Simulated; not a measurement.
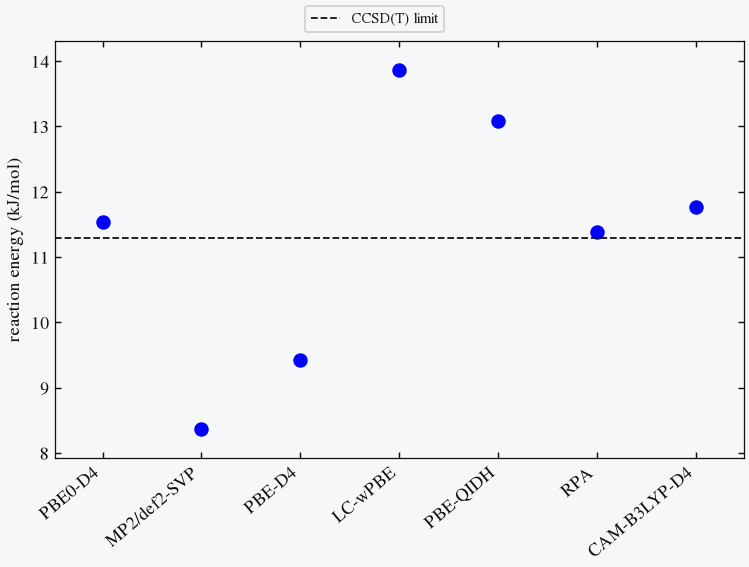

Electronic reaction energy of ZnHSCl ([SH][Zn][Cl]) + CH₄S (CS) → CH₃ClSZn (C[S][Zn][Cl]) + H₂S (S) (SMILES in brackets) at several levels (functionals in def2-TZVPP unless a basis is named), isolated molecules at PBE0-D4 triple-zeta geometries, minima by their frequencies, no zero-point or thermal terms. The line is frozen-core CCSD(T) at the basis limit (MP2 extrapolated from triple and quadruple zeta, plus CCSD(T) less MP2 in a smaller set). Choice of cores on heavy atoms: Zn/Cu 3s3p. PBE-QIDH and RPA hold a correlation term that converges slowly with the basis, so part of the distance to the limit is basis error. No dispersion term is added to LC-wPBE and PBE-QIDH. The distance of MP2/def2-SVP to the limit includes basis error.

> Which level comes closest to the line (CCSD(T) limit), and which misses most?

Closest RPA (11.4 kJ/mol), against 11.3 kJ/mol; farthest MP2/def2-SVP (8.4 kJ/mol).

> Give the values.

```tsv
level	kJ/mol	less CCSD(T) limit
PBE0-D4	11.5	0.2
MP2/def2-SVP	8.4	−2.9
PBE-D4	9.4	−1.9
LC-wPBE	13.9	2.6
PBE-QIDH	13.1	1.8
RPA	11.4	0.1
CAM-B3LYP-D4	11.8	0.5
CCSD(T) limit	11.3	0.0
```

Note: no scalar relativity up to krypton; one conformer of each flexible molecule.
